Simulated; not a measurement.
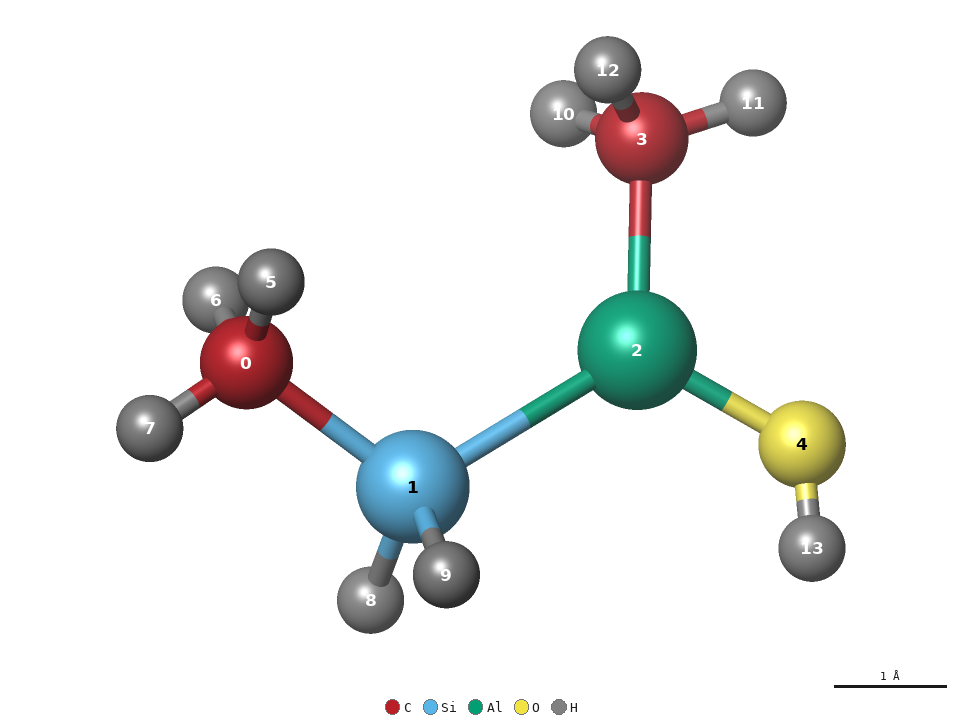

The picture shows the input geometry. Atoms are numbered from 0, in the order of the input.

Input:

```yaml
crystal:
  periodic: [false, false, false]
  atoms:
    - {symbol: C, position_ang: [-1.533897, -0.331087, 1.750147]}
    - {symbol: Si, position_ang: [0.310156, -0.024169, 1.503811]}
    - {symbol: Al, position_ang: [0.969052, 0.251369, -0.854063]}
    - {symbol: C, position_ang: [-0.206394, -0.054624, -2.375210]}
    - {symbol: O, position_ang: [2.561976, 0.736420, -1.215614]}
    - {symbol: H, position_ang: [-2.121975, 0.507180, 1.369836]}
    - {symbol: H, position_ang: [-1.852027, -1.230565, 1.218283]}
    - {symbol: H, position_ang: [-1.771055, -0.460018, 2.808319]}
    - {symbol: H, position_ang: [1.071234, -1.162300, 2.108140]}
    - {symbol: H, position_ang: [0.711206, 1.179983, 2.296033]}
    - {symbol: H, position_ang: [-0.590349, -1.080238, -2.377713]}
    - {symbol: H, position_ang: [0.305100, 0.118255, -3.325175]}
    - {symbol: H, position_ang: [-1.081266, 0.603013, -2.335989]}
    - {symbol: H, position_ang: [3.215338, 0.917581, -0.542006]}
basis:
  gaussian: {orbitals: def2-SVP}
hamiltonian: {xc: {name: revPBE}, dispersion: d3bj}
md: {timestep: 1 fs, n_steps: 20, ensemble: nve, temperature: 500, initial_velocities: maxwell_boltzmann, seed: 745}
```

Command:

```sh
dft run in.yaml --threads 4 --pin off --events-out ev --progress --plain --max-ram 10444MiB
```

Output (its end):

```
mean field -18731.66318616 eV, -688.3759253142 hartree, gradient 8.9e-6 eV, S^2 0.000000; 1 other end points of the search recorded, 0 dependent functions left out
the calculation of the forces begins
reference -18731.66324219 eV, -688.3759273732 hartree; 28, 28 occupied and 95, 95 virtual orbitals, 1370 factors
md step    20: t =    20.00 fs  T =   317.7 K  F+E_penalty+E_count = -18732.28324366 eV  E_kin = 0.492847 eV  conserved = -18731.79039658 eV  (30 SCF iters, 3 dispersion substeps)
Total energy: -18732.28329969 eV, -688.3987140661 hartree
Atom 0 at    -1.554333    -0.359138     1.952746 Å, force    -0.679674     0.610867     1.296794 eV/Å
Atom 1 at     0.279226    -0.030075     1.494419 Å, force    -0.227652    -0.346580    -0.071529 eV/Å
Atom 2 at     0.934677     0.271485    -0.885379 Å, force     0.639853     0.574844    -0.068974 eV/Å
Atom 3 at    -0.148276    -0.008014    -2.514018 Å, force     0.451914     0.607865    -1.413748 eV/Å
Atom 4 at     2.629531     0.700553    -1.200742 Å, force     0.107609     0.253613     0.771527 eV/Å
Atom 5 at    -2.247118     0.392891     1.501422 Å, force     0.295085    -0.002931    -0.045105 eV/Å
Atom 6 at    -1.931446    -1.336353     1.593945 Å, force     0.121013    -0.172178     0.191228 eV/Å
Atom 7 at    -1.740213    -0.242020     3.107869 Å, force     0.423738    -0.444383    -1.656587 eV/Å
Atom 8 at     1.119744    -1.164681     2.058516 Å, force    -0.025275     0.097833     0.019939 eV/Å
Atom 9 at     0.675369     1.204749     2.239094 Å, force     0.192965     0.256263     0.149045 eV/Å
Atom 10 at    -0.282207    -1.103831    -2.473698 Å, force     0.266213    -0.548658    -0.388456 eV/Å
Atom 11 at     0.430576     0.303623    -3.499321 Å, force    -0.889582    -0.709934     1.608092 eV/Å
Atom 12 at    -1.216483     0.311588    -2.641453 Å, force     0.458813     0.366547     0.363037 eV/Å
Atom 13 at     3.338641     1.001157    -0.562862 Å, force    -1.135020    -0.543168    -0.755264 eV/Å
Dipole moment:    -0.109295     0.006022     0.075190 e Å
```

The run converged.

The run behind this (14 atoms in its input) needed 32 s of wall time on 4 threads of Intel Xeon Platinum 8259CL. The host was shared, so the time is rough. The program was a development build.
